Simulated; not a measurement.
**InF (model cell, started as CsCl type): a soft mode frozen in**

Which phase does InF (model cell, started as CsCl type) fall into along its unstable mode, and how much energy does it gain?

Calculated with an electronic-structure code; DFT PBEsol, scalar-relativistic, plane waves, PAW.

The structure was built from a prototype and need not be the compound's stable phase.

**1. Set-up**

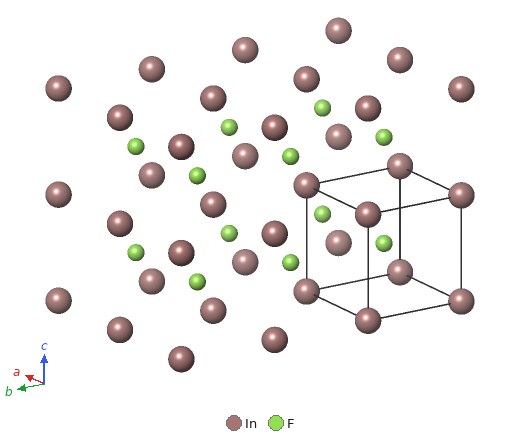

The cell as given, from a free direction (indium brown, fluorine green). 2×3×2 cells are drawn. Some periodic images of atoms are drawn too.

As a file:

```cif
data_structure
_symmetry_space_group_name_H-M 'P 1'
_symmetry_Int_Tables_number 1
_cell_length_a 3.2713
_cell_length_b 3.2713
_cell_length_c 3.2713
_cell_angle_alpha 90.000
_cell_angle_beta 90.000
_cell_angle_gamma 90.000
_cell_volume 35.01
loop_
_atom_site_label
_atom_site_type_symbol
_atom_site_fract_x
_atom_site_fract_y
_atom_site_fract_z
_atom_site_occupancy
In1 In 0.00000 0.00000 0.00000 1
F2 F 0.50000 0.50000 0.50000 1
```

**2. Phonons on a q mesh**

The cell comes from relaxations at this level that are not shown. Stability and thermal properties need the whole zone. Linear response on a 4×4×4 q mesh gives force constants as far as a supercell of that size would.

Input file input.yaml:

```yaml
crystal:
  lattice:
    - [3.271261715, 0.0, 0.0]
    - [0.0, 3.271261715, 0.0]
    - [0.0, 0.0, 3.271261715]
  atoms:
    - { symbol: In, position: [0.0, 0.0, 0.0] }
    - { symbol: F, position: [0.5, 0.5, 0.5] }
kpoints:
  mp_grid: { grid: [16, 16, 16] }
hamiltonian:
  xc: pbesol
scf:
  occupations: { method: methfessel_paxton, width: 0.2 }
output:
  eigenvalues: true
phonons:
  method: dfpt
  qmesh: [4, 4, 4]
  temperatures: { t_max: 1000, t_step: 50 }
  qpath:
    path:
      - [[0.0, 0.0, 0.0], [0.0, 0.5, 0.0], [0.5, 0.5, 0.0], [0.0, 0.0, 0.0], [0.5, 0.5, 0.5], [0.0, 0.5, 0.0]]
      - [[0.5, 0.5, 0.5], [0.5, 0.5, 0.0]]
    npoints: 10
```

Run with:

```sh
$ dft run input.yaml --threads 4 --pin off --max-ram 7168MiB --backend cpu --events-out ev --progress --plain --runs-dir out
```

Numbers of over 12 decimals in the logs are rounded to 6 here.

The program printed:

```text
Engine: dft, aarch64-unknown-linux-gnu
Pseudopotentials: kind: paw
Pseudopotential: In, paw, valence charge 13, recommended cutoff 420 eV (normal), In.paw
Pseudopotential: F, paw, valence charge 7, recommended cutoff 420 eV (normal), F.paw
Functional definition: PBEsol
  exchange = pbesol_x
  correlation = pbesol_c
Crystal: 2 atoms, lattice volume = 35.006 Å³
Basis set: ecut = 420 eV, 691 PW (Γ), exchange–correlation on 48×48×48 points (8 copies of the dense FFT grid, shifted against one another)
Bands: 14, of which v1, the nominal top of the filled ones, is band 10 counted from 1 (9 counted from 0)
Symmetry: 48 space group operations
k-points: 165 of 4096
Non-local potential: In, projectors of the file, l = 0: 2, l = 1: 2, l = 2: 2, l = 3: 2
Non-local potential: F, projectors of the file, l = 0: 2, l = 1: 2, l = 2: 1
PAW form: soft (Blöchl's): semilocal exchange-correlation on the pseudo side does not see the compensation charge
PAW frozen core: In, regenerated for the run's functional, and the local potential with it (the file was generated under x = pbe(κ = 0.804, μ = 0.219515), c = pbe(β = 0.066725))
PAW frozen core: F, regenerated for the run's functional, and the local potential with it (the file was generated under x = pbe(κ = 0.804, μ = 0.219515), c = pbe(β = 0.066725))
PAW one-centre angular grid: In, 590 points (default); XC on 64 Gauss nodes
PAW one-centre angular grid: F, 110 points (default); XC on 64 Gauss nodes
Initial density: superposition of atomic densities (neutral atoms: chi_scale 0, normalization atom), corrected by the library's trained network
Initial wavefunctions: pseudopotential atomic-orbital guess
Functional: x = pbesol(κ = 0.804, μ = 0.123457), c = pbesol(β = 0.046)
SCF iter   1: F=—  HF=-6325.900382 eV  |F-HF|=—  |Δ(HF+E_count)|=         —  Δρ=1.43e-2  dr2=4.94e-2  ethr=1.77e-3  ⟨swp⟩=5.0  Hψ=11080  notcnv=0
preconditioner: auto → none  [metal: Δε(μ)=0.088 eV  Ē_g=17.303 eV  σ=0.200 eV  W_gap=0.35  n_scr=6 (ndim 8)  ℏωp=28.1 eV  f_vac=0.000  D(μ)=0.04/eV (n_scr^D=0)  sad-step TF]
SCF iter   2: F=—  HF=-6325.890167 eV  |F-HF|=—  |Δ(HF+E_count)|=   1.02e-2  S|Δr|=    0.00e0  Δρ=6.54e-3  dr2=1.28e-2  ethr=2.47e-4  ⟨swp⟩=1.0  Hψ=3630  notcnv=0
SCF iter   3: F=—  HF=-6325.887176 eV  |F-HF|=—  |Δ(HF+E_count)|=   2.99e-3  S|Δr|=    0.00e0  Δρ=5.43e-4  dr2=7.85e-5  ethr=6.42e-5  ⟨swp⟩=2.1  Hψ=2888  notcnv=0
SCF iter   4: F=—  HF=-6325.887175 eV  |F-HF|=—  |Δ(HF+E_count)|=   1.20e-6  S|Δr|=    0.00e0  Δρ=9.43e-5  dr2=2.20e-6  ethr=3.92e-7  ⟨swp⟩=2.3  Hψ=3279  notcnv=0
SCF iter   5: F=—  HF=-6325.887177 eV  |F-HF|=—  |Δ(HF+E_count)|=   2.08e-6  S|Δr|=    0.00e0  Δρ=2.52e-5  dr2=1.39e-7  ethr=1.10e-8  ⟨swp⟩=2.0  Hψ=3704  notcnv=0
SCF iter   6: F=—  HF=-6325.887177 eV  |F-HF|=—  |Δ(HF+E_count)|=  2.66e-10  S|Δr|=    0.00e0  Δρ=5.41e-6  dr2=5.20e-9  ethr=6.97e-10  ⟨swp⟩=2.0  Hψ=3638  notcnv=0
SCF iter   7: F=—  HF=-6325.887177 eV  |F-HF|=—  |Δ(HF+E_count)|=   1.57e-9  S|Δr|=    0.00e0  Δρ=3.34e-7  dr2=2.21e-11  ethr=2.60e-11  ⟨swp⟩=2.1  Hψ=3733  notcnv=0
SCF iter   8: F=-6325.887177 eV  HF=-6325.887177 eV  |F-HF|=1.82e-12  |Δ(HF+E_count)|=  1.00e-11  S|Δr|=    0.00e0  Δρ=1.19e-8  dr2=2.96e-14  ethr=1.00e-12  ⟨swp⟩=5.6  Hψ=9369  notcnv=0
SCF 1 converged in 8 iterations: F = -6325.887177 eV  dr2 = 2.96e-14
  greatest PAW one-centre occupation: 0.984 electrons in one spin orbital (limit 2), on the In atom at site 0 (counted from 0), in its partial waves of l = 2
Initial density: read from a saved state, or passed on in memory by an earlier SCF of this step, an earlier step, the calling program or the single point that the run made first
iter 1 solved again at ethr=1.21e-7 eV; its pass at ethr=3.10e-3 eV (dr2=2.42e-5 eV) is discarded
SCF iter   1: F=—  HF=-6325.887176 eV  |F-HF|=—  |Δ(HF+E_count)|=         —  Δρ=1.17e-6  dr2=2.28e-10  ethr=1.21e-7  ⟨swp⟩=3.0  Hψ=17331  notcnv=0
eigensolver tolerance schedule: the retry pair's looser diagonalisation over-reported the residual by 105977.23 of it (diagonalisation noise at an unbounded share of the residual, at the tolerance the schedule requests for it); recorded, not acted on — ethr = c·dr2/N_el stays at c = 1.0e-1
preconditioner: auto → none  [metal: Δε(μ)=0.100 eV  Ē_g=17.399 eV  σ=0.200 eV  W_gap=0.40  n_scr=6 (ndim 8)  ℏωp=28.1 eV  f_vac=0.000  D(μ)=0.04/eV (n_scr^D=0)]
SCF iter   2: F=—  HF=-6325.887177 eV  |F-HF|=—  |Δ(HF+E_count)|=   5.23e-7  S|Δr|=    0.00e0  Δρ=1.07e-6  dr2=2.31e-10  ethr=1.14e-12  ⟨swp⟩=3.4  Hψ=5642  notcnv=0
SCF iter   3: F=—  HF=-6325.887177 eV  |F-HF|=—  |Δ(HF+E_count)|=  1.00e-10  S|Δr|=    0.00e0  Δρ=5.47e-7  dr2=5.55e-11  ethr=1.14e-12  ⟨swp⟩=2.0  Hψ=3077  notcnv=0
SCF iter   4: F=—  HF=-6325.887177 eV  |F-HF|=—  |Δ(HF+E_count)|=  2.73e-11  S|Δr|=    0.00e0  Δρ=2.64e-7  dr2=1.17e-11  ethr=1.00e-12  ⟨swp⟩=1.0  Hψ=2310  notcnv=0
SCF iter   5: F=-6325.887177 eV  HF=-6325.887177 eV  |F-HF|=7.28e-12  |Δ(HF+E_count)|=  3.64e-12  S|Δr|=    0.00e0  Δρ=2.08e-7  dr2=7.20e-12  ethr=1.00e-12  ⟨swp⟩=2.9  Hψ=5700  notcnv=0
SCF 2 converged in 5 iterations: F = -6325.887177 eV  dr2 = 7.20e-12
phonons: the bands overlap, so this run is a metal and interpolates without the dipole-dipole term. If the crystal is really an insulator or semiconductor, its LO-TO splitting is missing
NSCF: frozen V_eff on 165 k-points
WARN: eigensolver did not converge in 2 slots of this pass, the one above among them; of largest residual over every band (k=162): 1 band(s) unlocked (lowest unlocked band 13, counted from 0; max residual 4.57e-6 eV among the unlocked bands, 4.57e-6 eV over every band); of lowest unlocked band (k=162): band 13
NSCF: frozen V_eff on 405 k-points
DFPT response loops at q = (0, 0, 0) (fractional): preconditioner auto → Kerker (q_TF=auto, 2.485 Å⁻¹) (partly filled bands, converged f_vac=0.000); β = 1.00, the filter's whole step (`scf.mixing.beta` (0.50) is not read by the response loops under this deck's `scf.mixing.preconditioner`; to damp them name `kerker` or `kerker_dos`, under which they read `scf.mixing.beta`, and type it under 1.00, their step now; both keys bind the ground state too); Broyden in place of MSR1
NSCF: frozen V_eff on 2592 k-points
DFPT response loops at q = (0, 0, 0.25) (fractional): mixed as the last ones told, above
NSCF: frozen V_eff on 1458 k-points
DFPT response loops at q = (0, 0, -0.5) (fractional): mixed as the last ones told, above
NSCF: frozen V_eff on 4608 k-points
DFPT response loops at q = (0, 0.25, 0.25) (fractional): mixed as the last ones told, above
NSCF: frozen V_eff on 2592 k-points
DFPT response loops at q = (0, 0.25, -0.5) (fractional): mixed as the last ones told, above
NSCF: frozen V_eff on 1458 k-points
DFPT response loops at q = (0, -0.5, -0.5) (fractional): mixed as the last ones told, above
NSCF: frozen V_eff on 4352 k-points
DFPT response loops at q = (0.25, 0.25, 0.25) (fractional): mixed as the last ones told, above
NSCF: frozen V_eff on 4608 k-points
DFPT response loops at q = (0.25, 0.25, -0.5) (fractional): mixed as the last ones told, above
NSCF: frozen V_eff on 2592 k-points
DFPT response loops at q = (0.25, -0.5, -0.5) (fractional): mixed as the last ones told, above
NSCF: frozen V_eff on 810 k-points
DFPT response loops at q = (-0.5, -0.5, -0.5) (fractional): mixed as the last ones told, above
SCF converged after 8 iterations
Stability not checked: this state was not tested for a lower state beside it, because cold or Methfessel-Paxton smearing, or corrected tetrahedra, fill the levels in a way that the test cannot read (fill_not_monotonic; see scf.lower_state_search)
Free energy (F): -6325.887177 eV
Harris-Foulkes:  -6325.887177 eV  (|F-HF|=1.82e-12)
Internal energy: -6325.887540 eV  (E = F + TS)
E sigma→0 (E₀):  -6325.887268 eV
Entropy (-TS):   0.000364 eV (0.182 meV/atom)
Fermi energy:    8.199210 eV
Step filling:    the computed levels leave a gap of 0.1000 eV = 0.5 smearing widths at the electron count; against every level under it full and every level over it empty, smearing changes F+E_penalty+E_count by +0.112 meV and its σ→0 estimate by +0.021 meV
--- Per-component energies (eV) ---
  E_band       = -53.977150
  E_kinetic    = 444.612684
  E_local      = -1550.434582  (includes V_loc(G=0)·N_el)
  E_nonlocal   = 441.081196
  E_hartree    = 585.952507
  E_xc         = -293.042861
  E_vxc        = -201.980635  (∫ρ·V_xc dr)
  E_paw        = -4271.761758  (= ΣΔE_a)
  E_vpaw       = -359.162852  (= ΣTr[D̂ρ^β])
  E_aug_tail   = 0.002028  (compensation charges beyond the density's cutoff)
  E_ewald      = -1682.575100
  E_core_change = 0.278345  (= ΣΔE_core)
  E_smearing   = 0.000364  (= −TS)
  E_closure    = -0.000000  (closes the sum)
  Σ components = -6325.887177   (vs F -6325.887177, Δ=0.00e0)
--- Band table (eV; the first three rows and the last of 165) ---
  k-point 0: bands = [... 6 lower, 1.9424, 4.1698, 4.1698, 4.1698, 16.5208, 16.5208, 16.5208, 17.4304]
  k-point 1: bands = [... 6 lower, 1.9065, 4.1806, 4.1806, 4.2327, 15.5867, 16.5334, 16.5334, 17.4708]
  k-point 2: bands = [... 6 lower, 1.8115, 4.2130, 4.2130, 4.4149, 14.2958, 16.5692, 16.5692, 17.5922]
  k-point 164: bands = [... 6 lower, 3.7916, 3.7916, 3.7916, 9.3409, 10.1407, 10.1407, 10.1407, 19.0456]
--- Phonons (Γ-DFPT): 2 representative perturbations + reference (Σ response iterations 7) ---
  ASR residual: 1.145e-5 → 0.000e0 eV/Å²; symmetrization residual: 3.101e-6 eV/Å²
  ASR residual per site (eV/Å²): 1.15e-5 3.40e-6
  Γ frequencies (cm⁻¹): -115.42 -115.42 -115.42 0.00 0.00 0.00
--- Phonons (arbitrary-q DFPT): 10 irreducible q on the 4×4×4 mesh ---
  q = [0.0000, 0.0000, 0.0000] (star 1, of the zone-centre solve; hermiticity 7.77e-6, symmetrization 3.75e-11): -115.42 -115.42 -115.42 -0.00 -0.00 0.00
  q = [0.0000, 0.0000, 0.2500] (star 6, 4 solved perturbations in 4032 linear systems a pass and spin channel, the states on 1296 of 4096 k-point pairs; hermiticity 1.53e-6, symmetrization 1.02e-12): -75.95 -75.95 26.74 26.74 82.46 210.54
  q = [0.0000, 0.0000, -0.5000] (star 3, 4 solved perturbations in 2268 linear systems a pass and spin channel, the states on 729 of 4096 k-point pairs; hermiticity 9.64e-14, symmetrization 1.25e-12): -56.40 -56.40 80.17 80.17 127.36 218.29
  q = [0.0000, 0.2500, 0.2500] (star 12, 4 solved perturbations in 7056 linear systems a pass and spin channel, the states on 2304 of 4096 k-point pairs; hermiticity 2.02e-6, symmetrization 1.91e-12): -107.14 -65.04 45.43 58.25 81.07 165.63
  q = [0.0000, 0.2500, -0.5000] (star 12, 6 solved perturbations on 1296 of 4096 k-point pairs; hermiticity 2.30e-6, symmetrization 2.18e-14): -62.59 18.95 25.06 73.02 103.56 110.48
  q = [0.0000, -0.5000, -0.5000] (star 3, 4 solved perturbations in 2268 linear systems a pass and spin channel, the states on 729 of 4096 k-point pairs; hermiticity 4.83e-6, symmetrization 6.63e-13): -103.89 -103.89 -68.35 63.63 89.63 89.63
  q = [0.2500, 0.2500, 0.2500] (star 8, 2 solved perturbations on 2176 of 4096 k-point pairs; hermiticity 2.85e-6, symmetrization 3.96e-12): -12.55 -12.55 56.69 56.69 59.43 104.35
  q = [0.2500, 0.2500, -0.5000] (star 12, 4 solved perturbations in 7056 linear systems a pass and spin channel, the states on 2304 of 4096 k-point pairs; hermiticity 1.61e-6, symmetrization 3.71e-13): -49.30 -44.42 26.48 66.29 96.91 118.67
  q = [0.2500, -0.5000, -0.5000] (star 6, 4 solved perturbations in 4032 linear systems a pass and spin channel, the states on 1296 of 4096 k-point pairs; hermiticity 5.00e-6, symmetrization 5.24e-12): 15.65 61.22 61.22 82.66 82.66 111.39
  q = [-0.5000, -0.5000, -0.5000] (star 1, 2 solved perturbations on 405 of 4096 k-point pairs; hermiticity 1.20e-12, symmetrization 3.93e-12): 72.29 72.29 72.29 137.25 137.25 137.25
  sum rule: each row above includes the acoustic sum rule's correction from the zone centre's row sums; it moved no ω² by more than (0.22 cm⁻¹)²
  mesh force constants: q→R imaginary residual 6.82e-19; ASR residual 1.145e-5 → 0.000e0 eV/Å²; symmetrization residual 1.776e-15 eV/Å²
  interpolated dispersion: 62 rows × 6 modes
  density of states and harmonic sums: on the 20×20×20 q-mesh, interpolated from the force constants of a 4×4×4 supercell (no non-analytic term)
  largest difference from the sums on the solved wave vectors: F 7.97e-2 eV, S 9.84e-5 and C_V 2.32e-5 eV/K
  zero-point energy: 0.021129 eV/cell   skipped modes (ω ≤ 0): 549, of them read as no rigid motion or as one in doubt: 546 (1.920e0 modes/cell left out, lowest -122.84 cm⁻¹)   left out of the sums: 3.20e-1 of the cell's modes: C_V's classical limit lies that fraction below 3 k_B per atom; for a crystal, a wire or a layer, F and S can be off by more, and a phonons.interpolated_qmesh denser along its periods is the remedy for the sampling
```

Elapsed: 5.8 min, on 4 threads of Arm Neoverse V2, shared host; peak memory 2.8 GiB.

In the SCF lines HF is the Harris–Foulkes energy and dr2 the Hartree energy of the density residual, in eV; the loop may stop once dr2 is under the threshold and the program's other checks hold. Hψ counts applications of the Hamiltonian.

Numbers from this step:

| Property | Result |
| --- | --- |
| volume per atom | 17.50 Å³ |
| gap on the k-mesh | 0 eV |
| sum-rule residual before enforcement | 1.15e-5 eV/Å² |
| lowest frequency on the path | -122.8 cm⁻¹ |
| point group | m-3m |
| highest frequency on the path or at a solved wavevector | 233.1 cm⁻¹ |
| highest optical mode at the zone centre (no LO-TO term) | -115.4 cm⁻¹ |
| lowest optical zone-centre mode | -115.4 cm⁻¹ |
| lowest mode on the q mesh (acoustic modes at Γ apart) | -115.4 cm⁻¹ |

Frequencies (cm⁻¹) solved at each irreducible wavevector; negative means imaginary. Frequencies by wavevector, by row:

| q in reciprocal lattice units | star | mode 1 | mode 2 | mode 3 | mode 4 | mode 5 | mode 6 |
| --- | --- | --- | --- | --- | --- | --- | --- |
| 0 0 0 | 1 | -115.4 | -115.4 | -115.4 | 0 | 0 | 0 |
| 0 0 0.25 | 6 | -76 | -76 | 26.7 | 26.7 | 82.5 | 210.5 |
| 0 0 -0.5 | 3 | -56.4 | -56.4 | 80.2 | 80.2 | 127.4 | 218.3 |
| 0 0.25 0.25 | 12 | -107.1 | -65 | 45.4 | 58.2 | 81.1 | 165.6 |
| 0 0.25 -0.5 | 12 | -62.6 | 18.9 | 25.1 | 73 | 103.6 | 110.5 |
| 0 -0.5 -0.5 | 3 | -103.9 | -103.9 | -68.3 | 63.6 | 89.6 | 89.6 |
| 0.25 0.25 0.25 | 8 | -12.6 | -12.6 | 56.7 | 56.7 | 59.4 | 104.3 |
| 0.25 0.25 -0.5 | 12 | -49.3 | -44.4 | 26.5 | 66.3 | 96.9 | 118.7 |
| 0.25 -0.5 -0.5 | 6 | 15.7 | 61.2 | 61.2 | 82.7 | 82.7 | 111.4 |
| -0.5 -0.5 -0.5 | 1 | 72.3 | 72.3 | 72.3 | 137.2 | 137.2 | 137.2 |

Interpolated from a 4×4×4 q mesh. The phonon branches at the labelled points (cm⁻¹):

| point | branch 1 | branch 2 | branch 3 | branch 4 | branch 5 | branch 6 |
| --- | --- | --- | --- | --- | --- | --- |
| Γ | -115 | -115 | -115 | 0 | 0 | 0 |
| X | -56 | -56 | 80 | 80 | 127 | 218 |
| M | -104 | -104 | -68 | 64 | 90 | 90 |
| Γ | -115 | -115 | -115 | 0 | 0 | 0 |
| R | 72 | 72 | 72 | 137 | 137 | 137 |
| X | -56 | -56 | 80 | 80 | 127 | 218 |
| jump to R | 72 | 72 | 72 | 137 | 137 | 137 |
| M | -104 | -104 | -68 | 64 | 90 | 90 |

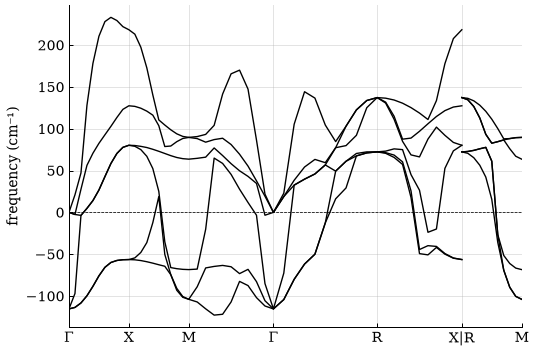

Phonon branches along the path.

Symmetry leaves 10 wavevectors to solve. The lowest mode among them, the acoustic zeros apart, lies at Γ and is imaginary, 115.4i cm⁻¹, so the energy falls along it. Between them the interpolated path dips to 123i cm⁻¹.

**3. The mode frozen in, largest atomic shift 0 Å**

The mode followed lies at Γ with frequency 115.4i cm⁻¹ and is 3-fold degenerate, the softest among the wavevectors solved. At small amplitude the distorted cell has space group no. 160 by a symmetry search on the positions. The undistorted cell that holds it gives the zero of energy on the same k mesh.

input.yaml, the sections that differ from step 2:

```yaml
output:
  forces: true
  stress: true
  eigenvalues: true
# crystal, kpoints, hamiltonian, scf: as in step 2
# phonons: removed
```

The program printed:

```text
[...]
Crystal: 2 atoms, lattice volume = 35.006 Å³
Basis set: ecut = 420 eV, 691 PW (Γ), exchange–correlation on 48×48×48 points (8 copies of the dense FFT grid, shifted against one another)
Bands: 14, of which v1, the nominal top of the filled ones, is band 10 counted from 1 (9 counted from 0)
Symmetry: 48 space group operations
[...]
k-points: 165 of 4096
[...]
--- Band table (eV; the first three rows and the last of 165) ---
  k-point 0: bands = [... 6 lower, 1.9424, 4.1698, 4.1698, 4.1698, 16.5208, 16.5208, 16.5208, 17.4304]
  k-point 1: bands = [... 6 lower, 1.9065, 4.1806, 4.1806, 4.2327, 15.5867, 16.5334, 16.5334, 17.4708]
  k-point 2: bands = [... 6 lower, 1.8115, 4.2130, 4.2130, 4.4149, 14.2958, 16.5692, 16.5692, 17.5923]
  k-point 164: bands = [... 6 lower, 3.7917, 3.7917, 3.7917, 9.3409, 10.1407, 10.1407, 10.1407, 19.0456]
[key lines of the parts left out:]
SCF converged after 6 iterations
Free energy (F): -6325.887177 eV
Fermi energy:    8.199225 eV
P = ⅓ Tr σ = 0.0054 GPa (0.054 kbar)
```

Elapsed: 1 s, on 4 threads; peak memory 0.36 GiB.

Numbers from this step:

```yaml
pressure: 0.005402 GPa
energy_from_the_undistorted_cell: 0 meV/atom
```

The run ends at a pressure of 0.01 GPa.

**4. The mode frozen in, largest atomic shift 0.45 Å**

The atoms are moved along the unstable eigenvector, the largest shift by 0.45 Å, with the cell fixed.

input.yaml, the sections that differ from step 3:

```yaml
crystal:
  lattice:
    - [3.271261715, 0.0, 0.0]
    - [0.0, 3.271261715, 0.0]
    - [0.0, 0.0, 3.271261715]
  atoms:
    - { symbol: In, position: [-0.013141463, 0.013141463, 0.013141463] }
    - { symbol: F, position: [0.5794212276, 0.4205787724, 0.4205787724] }
# kpoints, hamiltonian, scf, output: as in step 3
```

The program printed:

```text
[...]
Crystal: 2 atoms, lattice volume = 35.006 Å³
Basis set: ecut = 420 eV, 691 PW (Γ), exchange–correlation on 48×48×48 points (8 copies of the dense FFT grid, shifted against one another)
Bands: 14, of which v1, the nominal top of the filled ones, is band 10 counted from 1 (9 counted from 0)
Symmetry: 6 space group operations
[...]
k-points: 417 of 4096 (time reversal used)
[...]
--- Band table (eV; the first three rows and the last of 417) ---
  k-point 0: bands = [... 6 lower, 2.0184, 3.7818, 3.8696, 3.8696, 15.4961, 15.4961, 17.3716, 18.6290]
  k-point 1: bands = [... 6 lower, 1.9643, 3.7563, 3.8758, 3.9837, 15.1161, 15.5400, 17.1911, 18.6476]
  k-point 2: bands = [... 6 lower, 1.8256, 3.7570, 3.8949, 4.2315, 14.1763, 15.6695, 17.0982, 18.7035]
  k-point 416: bands = [... 6 lower, 3.0363, 3.3656, 3.3656, 9.4515, 10.4182, 10.4182, 11.1368, 18.4253]
[key lines of the parts left out:]
SCF converged after 6 iterations
Free energy (F): -6325.950714 eV
Fermi energy:    8.479268 eV
P = ⅓ Tr σ = 2.7204 GPa (27.204 kbar)
```

It took 3.8 s on 4 threads; peak memory 0.51 GiB.

Numbers from this step:

* pressure: 2.720 GPa
* energy from the undistorted cell: -31.78 meV/atom

The energy, extrapolated to zero smearing, is -31.78 meV/atom against the undistorted cell.

The run ends at a pressure of 2.72 GPa, with forces up to 0.022 eV/Å.

(Part 1 of 3 ends here.)

[Logs are printed without paths, hosts, clocks, repeated set-up lines and the standing remarks that a program may print on its own settings, such as how far it seeks lower states.]

[Hosts, paths, dates, database ids (printed as entryN), source tags and the programs' standing remarks are cut or masked in the printed files.]
